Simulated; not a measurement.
**How many bands does the GW gap of Ge3H (hydrogen-terminated (111) film, 6 layers) need?**

Aim: see how the G0W0 gap of Ge3H (hydrogen-terminated (111) film, 6 layers) on PBEsol moves with empty bands and screening cutoff, and what each rung costs.

Program: an electronic-structure code. Level of theory: G0W0 on PBEsol, plane waves, PAW; PAW set soft_1. Results are calculated unless marked as measured.

## Step 1: Starting point

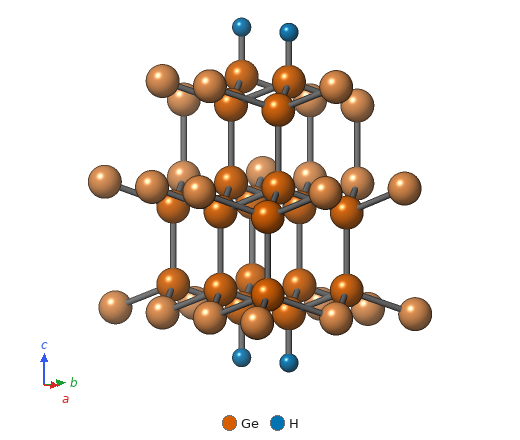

The starting structure, seen from the side, with the c axis up (germanium orange, hydrogen blue). 2×1×1 cells are drawn. Some periodic images of atoms are drawn too.

The cell holds 8 atoms: 6 Ge and 2 H. Its edges and angles: a = 4.001 Å, b = 4.001 Å, c = 43.900 Å, α = 90.0°, β = 90.0°, γ = 120.0°. It derives from Ge. Vacuum lies along c.

Structure file:

```cif
data_structure
_symmetry_space_group_name_H-M 'P 1'
_symmetry_Int_Tables_number 1
_cell_length_a 4.0008
_cell_length_b 4.0008
_cell_length_c 43.9000
_cell_angle_alpha 90.000
_cell_angle_beta 90.000
_cell_angle_gamma 120.000
_cell_volume 608.54
loop_
_atom_site_label
_atom_site_type_symbol
_atom_site_fract_x
_atom_site_fract_y
_atom_site_fract_z
_atom_site_occupancy
Ge1 Ge 0.33333 0.66667 0.41724 1
Ge2 Ge 0.00000 0.00000 0.43504 1
Ge3 Ge 0.00000 0.00000 0.49069 1
Ge4 Ge 0.66667 0.33333 0.50931 1
Ge5 Ge 0.66667 0.33333 0.56496 1
Ge6 Ge 0.33333 0.66667 0.58276 1
H7 H 0.33333 0.66667 0.38187 1
H8 H 0.33333 0.66667 0.61813 1
```

The structure was relaxed with PBEsol (ions only). The runs that relaxed it are not among those shown. The Coulomb interaction is cut off across the vacuum.

## Step 2: 362 empty bands, screening to 41 eV

Now the one-shot GW correction: screening in the RPA, then the self-energy of the levels asked for. This step takes PAW set soft_1 files.

input.yaml

```yaml
crystal:
  lattice:
    - [4.000810168, 0.0, 0.0]
    - [-2.000405084, 3.4648032412, 0.0]
    - [0.0, 0.0, 43.9]
  atoms:
    - { symbol: Ge, position: [0.3333333333, 0.6666666667, 0.4172375735] }
    - { symbol: Ge, position: [0.0, 0.0, 0.4350418714] }
    - { symbol: Ge, position: [0.0, 0.0, 0.4906877704] }
    - { symbol: Ge, position: [0.6666666667, 0.3333333333, 0.5093122296] }
    - { symbol: Ge, position: [0.6666666667, 0.3333333333, 0.5649581286] }
    - { symbol: Ge, position: [0.3333333333, 0.6666666667, 0.5827624265] }
    - { symbol: H, position: [0.3333333333, 0.6666666667, 0.3818705692] }
    - { symbol: H, position: [0.3333333333, 0.6666666667, 0.6181294308] }
  periodic: [true, true, false]
kpoints:
  mp_grid: { grid: [6, 6, 1] }
hamiltonian:
  xc: pbesol
  pseudopotentials: { kind: paw, paw: { folder: soft_1 }, xc_functional: pbe }
scf:
  occupations: { method: fixed }
gw:
  n_empty_bands: 362
  ecut_chi: 41
  qp_bands: [v2, c2]
  qp_kpoints: band_edges
  screening: { model: contour_deformation }
```

The run is started by

```bash
$ dft run input.yaml --threads 3 --pin off --max-ram 92160MiB --backend cuda --events-out ev --progress --plain --runs-dir out --devices 1 --max-vram 13GiB
```

Numbers of over 12 decimals in the logs are rounded to 6 here.

The program printed:

```text
GPUs: using 1 of 1 available (devices: 1).
Engine: dft, x86_64-unknown-linux-gnu
Pseudopotentials: kind: paw
Pseudopotential: Ge, paw, valence charge 14, recommended cutoff 420 eV (normal), soft_1/Ge.paw
Pseudopotential: H, paw, valence charge 1, recommended cutoff 420 eV (normal), soft_1/H.paw
Functional definition: PBEsol
  exchange = pbesol_x
  correlation = pbesol_c
device memory: the entry about to start is reckoned to put 4.8 GiB on a device that reports 37.0 GiB free (of which the cap on the GPU budget leaves the run 13.0 GiB)
GPU FFT provider: cuFFT
GPU libraries: cuBLAS 13.8.2, cuFFT 12.4.0, cuSOLVER 12.3.4
Crystal: 8 atoms, lattice volume = 608.543 Å³
Basis set: ecut = 420 eV, 11979 PW (Γ)
Bands: 52, of which v1, the nominal top of the filled ones, is band 43 counted from 1 (42 counted from 0)
Symmetry: 12 space group operations
Space group: P-3m1 (ITA 164), of the structure as read, at distance tolerance 8.5e-5 Å
k-points: 7 of 36
Non-local potential: Ge, projectors of the file, l = 0: 2, l = 1: 2, l = 2: 3, l = 3: 1
Non-local potential: H, projectors of the file, l = 0: 2, l = 1: 1
PAW form: soft (Blöchl's): semilocal exchange-correlation on the pseudo side does not see the compensation charge
PAW frozen core: Ge, regenerated for the run's functional, and the local potential with it (the file was generated under x = pbe(κ = 0.804, μ = 0.219515), c = pbe(β = 0.066725))
PAW one-centre angular grid: Ge, 590 points (default); XC on 64 Gauss nodes
PAW one-centre angular grid: H, 110 points (default); XC on 64 Gauss nodes
Initial density: superposition of atomic densities (neutral atoms: chi_scale 0, normalization atom)
Initial wavefunctions: pseudopotential atomic-orbital guess
GPU buffer pool allocated for 218700 grid points (all kernels)
GPU transforms: local potential and band sums: pruned to the plane-wave sphere, on 27×27×300
Functional: x = pbesol(κ = 0.804, μ = 0.123457), c = pbesol(β = 0.046)
iter 1 solved again at ethr=3.06e-3 eV; its pass at ethr=3.10e-3 eV (dr2=2.63e0 eV) is discarded
SCF iter   1: F=—  HF=-25552.328186 eV  |F-HF|=—  |Δ(HF+E_count)|=         —  Δρ=2.26e-2  dr2=2.61e0  ethr=3.06e-3  ⟨swp⟩=1.0  Hψ=1704  notcnv=0  defer=42
preconditioner: auto → Resta (q_TF=auto, 1.969 Å⁻¹)  ε∞=1.4  [insulator: Δε(μ)=0.566 eV  Ē_g=22.126 eV  n_scr=92 (ndim 8)  ℏωp=14.0 eV  f_vac=0.721  ε∞_Penn≈1.4  vacuum switching on, ρ_ref=3.6e-2 e/Å³]
SCF iter   2: F=—  HF=-25551.789210 eV  |F-HF|=—  |Δ(HF+E_count)|=   5.39e-1  Δρ=1.03e-2  dr2=5.22e-1  ethr=3.04e-3  ⟨swp⟩=2.1  Hψ=415  notcnv=0  defer=48
SCF iter   3: F=—  HF=-25551.711825 eV  |F-HF|=—  |Δ(HF+E_count)|=   7.74e-2  Δρ=2.27e-3  dr2=2.24e-1  ethr=6.07e-4  ⟨swp⟩=3.9  Hψ=550  notcnv=0  defer=49
SCF iter   4: F=—  HF=-25551.676650 eV  |F-HF|=—  |Δ(HF+E_count)|=   3.52e-2  Δρ=1.02e-3  dr2=9.23e-3  ethr=2.60e-4  ⟨swp⟩=3.9  Hψ=483  notcnv=0  defer=49
SCF iter   5: F=—  HF=-25551.676108 eV  |F-HF|=—  |Δ(HF+E_count)|=   5.42e-4  Δρ=3.55e-4  dr2=2.87e-4  ethr=1.07e-5  ⟨swp⟩=3.9  Hψ=532  notcnv=0  defer=49
SCF iter   6: F=—  HF=-25551.676235 eV  |F-HF|=—  |Δ(HF+E_count)|=   1.27e-4  Δρ=7.11e-5  dr2=2.29e-5  ethr=3.33e-7  ⟨swp⟩=3.1  Hψ=707  notcnv=0  defer=49
SCF iter   7: F=—  HF=-25551.676238 eV  |F-HF|=—  |Δ(HF+E_count)|=   3.57e-6  Δρ=1.51e-5  dr2=9.45e-7  ethr=2.66e-8  ⟨swp⟩=2.6  Hψ=652  notcnv=0  defer=48
SCF iter   8: F=-25551.676239 eV  HF=-25551.676239 eV  |F-HF|=2.83e-8  |Δ(HF+E_count)|=   4.80e-7  Δρ=4.12e-6  dr2=9.79e-8  ethr=1.16e-10  ⟨swp⟩=20.1  Hψ=2050  notcnv=0
SCF 1 converged in 8 iterations: F = -25551.676239 eV  dr2 = 9.79e-8
  greatest PAW one-centre occupation: 0.998 electrons in one spin orbital (limit 2), on the Ge atom at site 5 (counted from 0), in its partial waves of l = 2
device memory: the entry about to start is reckoned to put 5.8 GiB (of the 5.9 GiB reckoned in all, the device holds 0.1 GiB already) on a device that reports 37.6 GiB free (of which the cap on the GPU budget leaves the run 12.9 GiB)
NSCF: frozen V_eff on 7 k-points
the band table was solved once the SCF had ended and its energy, with any forces and stress, was formed, with the checks that follow a solve (2024 applications of the Hamiltonian). They found nothing against the state; the energy, forces and stress were not computed again (output.eigenvalues in the input reference)
device memory: the entry about to start is reckoned to put 6.3 GiB on a device that reports 37.7 GiB free (of which the cap on the GPU budget leaves the run 13.0 GiB)
NSCF: frozen V_eff on 7 k-points
G₀W₀ screening: q 1/7
[... further progress lines ...]
SCF converged after 8 iterations
Free energy (F): -25551.676239 eV
Harris-Foulkes:  -25551.676239 eV  (|F-HF|=2.83e-8)
Internal energy: -25551.676239 eV  (E = F + TS)
E sigma→0 (E₀):  -25551.676239 eV
Fermi energy:    -4.400046 eV
--- Per-component energies (eV) ---
  E_band       = -1984.547285
  E_kinetic    = 582.813266
  E_local      = -388207.551822  (includes V_loc(G=0)·N_el)
  E_nonlocal   = 1320.706486
  E_hartree    = 193244.679205
  E_xc         = -442.535329
  E_vxc        = -411.817258  (∫ρ·V_xc dr)
  E_paw        = -11839.150183  (= ΣΔE_a)
  E_vpaw       = -1758.056393  (= ΣTr[D̂ρ^β])
  E_aug_tail   = -0.001680  (compensation charges beyond the density's cutoff)
  E_ewald      = 179783.856191
  E_core_change = 5.507627  (= ΣΔE_core)
  E_smearing   = -0.000000  (= −TS)
  E_closure    = -0.000000  (closes the sum)
  Σ components = -25551.676239   (vs F -25551.676239, Δ=0.00e0)
--- Band table (eV; the first three rows and the last of 7) ---
  k-point 0: bands = [... 39 lower, -4.9651, -4.9651, -4.4000, -4.4000, -3.9218, -3.5612, -3.5204, -1.4737 (-1.4737°), ... 5 higher]
  k-point 1: bands = [... 39 lower, -5.9978, -5.5895, -5.4891, -4.8575, -2.6154, -2.5112, -2.3986, -1.5100 (-1.5099°), ... 5 higher]
  k-point 2: bands = [... 39 lower, -6.7628, -6.2273, -6.0904, -5.5645, -3.2089, -3.0230, -2.7036, -1.8395, ... 5 higher]
  k-point 6: bands = [... 39 lower, -8.1005, -7.5096, -6.7624, -6.7624, -1.9699, -1.9699, -1.7983, 0.0301, ... 5 higher]
  ° read free of the cell's end (the report's vacuum.weakly_bound_levels)
--- G₀W₀: contour deformation, 7 samples at zero and on the imaginary axis and 2 off it, 36 q-points, 362 empty bands' worth ---
  eigenvalues of the whole cell's RPA ε∞ on this k-mesh (on a slab, of 1 + 4πα/V) = 1.2223, 9.8636, 9.8636; static W/v taken at q = 0 is 0.285485
  bands read: the sum over 405 bands ends inside a degenerate multiplet in 1 slot, whose members it reads at an even weight; the widest, k=6: bands 405 to 406 (counted from 1) at 1/2 each
  gw.qp_kpoints: band_edges: 5 of 7 stored k-points solved, in 1 pass; an edge of the gap read off the rows below is read off those points alone
    valence top: of the k-points left out ik 4 came nearest to being solved in a further pass, in band 43 (counted from 1, as in the quasiparticle table): it holds the edge there only if its correction is more favourable than any solved in that band by at least 1.223 eV; those differ by 0.177 eV
    conduction bottom: of the k-points left out ik 5 came nearest to being solved in a further pass, in band 44 (counted from 1, as in the quasiparticle table): it holds the edge there only if its correction is more favourable than any solved in that band by at least 1.286 eV; those differ by 0.280 eV
    ik  band        ε_KS         Σx   Σc(E_QP)       V_xc       Z   E_QP_lin       E_QP  E_QP is
     0    42     -4.4000   -15.3046     1.0637   -14.3120  0.7222    -4.3292    -4.3289  root
     0    43     -4.4000   -15.3046     1.0637   -14.3120  0.7222    -4.3292    -4.3289  root
     0    44     -3.9218   -10.2300    -3.1044   -13.9961  0.7257    -3.2219    -3.2601  root
     0    45     -3.5612   -10.2419    -3.1218   -14.0524  0.7179    -2.8385    -2.8724  root
     1    42     -5.4891   -15.0877     1.4403   -13.6228  0.7079    -5.5137    -5.5137  root
     1    43     -4.8575   -15.1676     1.1944   -14.0140  0.7188    -4.8168    -4.8167  root
     1    44     -2.6154    -9.3966    -3.3733   -13.4359  0.7218    -1.9130    -1.9493  root
     1    45     -2.5112    -8.8462    -3.4679   -12.8438  0.7196    -1.9617    -1.9815  root
     2    42     -6.0904   -14.9903     1.7085   -13.1891  0.7088    -6.1834    -6.1831  root
     2    43     -5.5645   -15.1208     1.4888   -13.6203  0.7120    -5.5762    -5.5761  root
     2    44     -3.2089    -7.7049    -3.3701   -11.4609  0.7259    -2.8073    -2.8231  root
     2    45     -3.0230    -9.2264    -3.2704   -13.0779  0.7239    -2.4175    -2.4419  root
     3    42     -6.3893   -15.0786     1.8769   -13.0799  0.7032    -6.5122    -6.5112  root
     3    43     -5.8474   -15.1302     1.6146   -13.4851  0.7094    -5.8779    -5.8778  root
     3    44     -3.3494    -7.9320    -3.3628   -11.7051  0.7255    -2.9197    -2.9391  root
     3    45     -3.1845    -9.0573    -3.2947   -12.8914  0.7250    -2.6252    -2.6451  root
     6    42     -6.7624   -14.7568     1.9092   -12.7415  0.6996    -6.8694    -6.8686  root
     6    43     -6.7624   -14.7568     1.9092   -12.7415  0.6996    -6.8694    -6.8686  root
     6    44     -1.9699    -7.4466    -3.7293   -11.6308  0.7215    -1.4810    -1.5149  root
     6    45     -1.9699    -7.4466    -3.7293   -11.6308  0.7215    -1.4810    -1.5149  root
```

The job ended after 41 s (1 × NVIDIA H100 80GB HBM3 (shared by 6 runs) with 3 threads of AMD EPYC 7R13 (Zen 3), shared host; peak memory 2 GiB; 52 s of CPU time).

This step gave:

- bands summed: 405
- plane waves in the screening matrix: 357
- q-points in the mesh: 36
- G0W0 gap on the mesh: 1.069 eV
- k of the valence top: 0, 0, 0
- k of the conduction bottom: 0, 0, 0
- starting gap on the mesh: 0.4783 eV
- Z at the valence top: 0.7222
- Z at the conduction bottom: 0.7257
- least direct G0W0 gap on the computed points: 1.069 eV

The gap on the mesh goes from 0.48 eV to 1.07 eV, a correction of +0.59 eV. Between the two edge states, bare exchange in place of the xc potential would open the gap by 4.76 eV, and correlation takes back 4.17 eV.

## Step 3: 897 empty bands, screening to 75 eV

Bands and screening cutoff are moved together, since each hides the error of the other.

input.yaml: that of step 2 with these lines changed.

```diff
@@ -22,5 +22,6 @@
   occupations: { method: fixed }
+  convergence: { dr2_threshold: 1.0e-10 }
 gw:
-  n_empty_bands: 362
-  ecut_chi: 41
+  n_empty_bands: 897
+  ecut_chi: 75.0
   qp_bands: [v2, c2]
```

The program printed:

```text
GPUs: using 1 of 1 available (devices: 1).
[...]
GPU FFT provider: cuFFT
GPU libraries: cuBLAS 13.8.2, cuFFT 12.4.0, cuSOLVER 12.3.4
Crystal: 8 atoms, lattice volume = 608.543 Å³
Basis set: ecut = 420 eV, 11979 PW (Γ)
Bands: 52, of which v1, the nominal top of the filled ones, is band 43 counted from 1 (42 counted from 0)
[... 1 set-up line left out ...]
[...]
k-points: 7 of 36
[...]
GPU buffer pool allocated for 218700 grid points (all kernels)
[...]
SCF iter  11: F=-25551.676239 eV  HF=-25551.676239 eV  |F-HF|=3.75e-10  |Δ(HF+E_count)|=  2.33e-10  Δρ=9.08e-8  dr2=3.29e-11  ethr=1.00e-12  ⟨swp⟩=19.6  Hψ=1991  notcnv=0
SCF 1 converged in 11 iterations: F = -25551.676239 eV  dr2 = 3.29e-11
[...]
NSCF: frozen V_eff on 7 k-points
[...]
G₀W₀ screening: q 1/7
[... further progress lines ...]
SCF converged after 11 iterations
Free energy (F): -25551.676239 eV
[...]
Internal energy: -25551.676239 eV  (E = F + TS)
E sigma→0 (E₀):  -25551.676239 eV
Fermi energy:    -4.400045 eV
[...]
--- Band table (eV; the first three rows and the last of 7) ---
  k-point 0: bands = [... 39 lower, -4.9651, -4.9651, -4.4000, -4.4000, -3.9218, -3.5612, -3.5204, -1.4737 (-1.4737°), ... 5 higher]
  k-point 1: bands = [... 39 lower, -5.9978, -5.5896, -5.4891, -4.8575, -2.6154, -2.5111, -2.3986, -1.5100 (-1.5100°), ... 5 higher]
  k-point 2: bands = [... 39 lower, -6.7628, -6.2273, -6.0904, -5.5645, -3.2089, -3.0230, -2.7036, -1.8394, ... 5 higher]
  k-point 6: bands = [... 39 lower, -8.1005, -7.5096, -6.7624, -6.7624, -1.9699, -1.9699, -1.7982, 0.0301, ... 5 higher]
  ° read free of the cell's end (the report's vacuum.weakly_bound_levels)
[...]
0    42     -4.4000   -15.3045     0.7304   -14.3120  0.7180    -4.6676    -4.6622  root
     0    43     -4.4000   -15.3045     0.7304   -14.3120  0.7180    -4.6676    -4.6622  root
     0    44     -3.9218   -10.2300    -3.3530   -13.9961  0.7235    -3.4890    -3.5087  root
     0    45     -3.5612   -10.2419    -3.3827   -14.0524  0.7157    -3.1113    -3.1334  root
     1    42     -5.4891   -15.0877     1.1427   -13.6228  0.7043    -5.8198    -5.8114  root
     1    43     -4.8575   -15.1676     0.8743   -14.0140  0.7149    -5.1431    -5.1368  root
     1    44     -2.6154    -9.3966    -3.6225   -13.4359  0.7192    -2.1780    -2.1985  root
     1    45     -2.5111    -8.8462    -3.6902   -12.8437  0.7175    -2.1952    -2.2039  root
[...]
6    42     -6.7624   -14.7569     1.6527   -12.7415  0.6970    -7.1387    -7.1251  root
     6    43     -6.7624   -14.7569     1.6527   -12.7415  0.6970    -7.1387    -7.1251  root
     6    44     -1.9699    -7.4466    -3.8938   -11.6308  0.7202    -1.6720    -1.6795  root
     6    45     -1.9699    -7.4466    -3.8938   -11.6308  0.7202    -1.6720    -1.6795  root
```

Run time: 69 s. Hardware: 1 × NVIDIA H100 80GB HBM3 (shared by 6 runs) with 3 threads; peak memory 3.6 GiB; 1.7 min of CPU time.

This step gave:

- bands summed: 940
- plane waves in the screening matrix: 871
- q-points in the mesh: 36
- G0W0 gap on the mesh: 1.154 eV
- k of the valence top: 0, 0, 0
- k of the conduction bottom: 0, 0, 0
- starting gap on the mesh: 0.4783 eV
- Z at the valence top: 0.7180
- Z at the conduction bottom: 0.7235
- least direct G0W0 gap on the computed points: 1.154 eV

Against the run with 6×6×1 mesh, 362 empty bands, screening to 41 eV, PAW set soft_1 files, the gap moves by +0.08 eV.

## Step 4: The runs together

Times are wall times on 1 × NVIDIA H100 80GB HBM3 (shared by 6 runs) with 3 threads of AMD EPYC 7R13 (Zen 3), shared host, good to a factor of about two.

```csv
mesh,files,frequency,bands summed,cutoff (eV),start (eV),G0W0 (eV),time,host memory (GiB)
6×6×1,PAW set soft_1,contour deformation,405,41,0.478,1.069,41 s,2.0
6×6×1,PAW set soft_1,contour deformation,940,75,0.478,1.154,69 s,3.6
```

How the two edges are built up, in eV (the quasiparticle level is the starting level plus Σx plus Σc less Vxc):

```csv
run,edge,start,Σx,Σc,Vxc,Z,QP
405 bands,valence top,-4.40,-15.30,1.06,-14.31,0.72,-4.33
405 bands,conduction bottom,-3.92,-10.23,-3.10,-14.00,0.73,-3.26
940 bands,valence top,-4.40,-15.30,0.73,-14.31,0.72,-4.66
940 bands,conduction bottom,-3.92,-10.23,-3.35,-14.00,0.72,-3.51
```

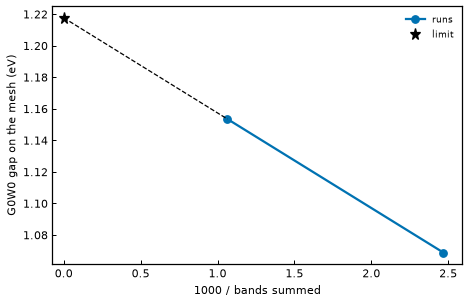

The gap against one over the number of bands; the dashed line carries the two highest rungs to the limit.

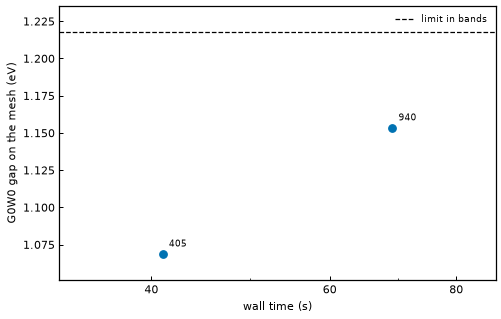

Result against wall time.

## Step 5: Summary of results

```json
{
  "405 bands, 41 eV": "1.069 eV",
  "940 bands, 75 eV": "1.154 eV",
  "estimated limit in bands and cutoff": "1.22 eV",
  "mesh and start": "6×6×1, PBEsol"
}
```

**Reading.** A line in one over the bands through the two rungs gives 1.22 eV, +0.06 eV from the top rung; with two points alone it is an unchecked estimate. The rungs stand 0.15 eV (405 bands) and 0.06 eV (940 bands) from it. From 405 to 940 bands the gap moves by +0.08 eV. Σc changes by −0.33 eV at the valence top and −0.25 eV at the conduction bottom, so the levels themselves move more than the gap between them. In a film the band edges may be surface states, so its gap need not approach the bulk's. At these cutoffs the gaps of films stand short of the band limit, often by tenths of an eV, while the trend with thickness is less touched. The mesh in the plane is coarse for a sheet; gap and any exciton binding can still move on denser ones. The many-body steps are scalar-relativistic: spin-orbit coupling is not in them.

[Paths, hosts, dates, memory and timing lines, banners, echoed tables and standing remarks are left out of the program output.]

[Logs are printed without paths, hosts, clocks, repeated set-up lines and the standing remarks that a program may print on its own settings, such as how far it seeks lower states.]

[Runs of the session that timed out or met a known fault of the program may be left out.]

[Cells called generated may have been cut or substituted from an entry of the Crystallography Open Database or the Materials Project.]

[Hosts, paths, dates, database ids (printed as entryN), source tags and the programs' standing remarks are cut or masked in the printed files.]
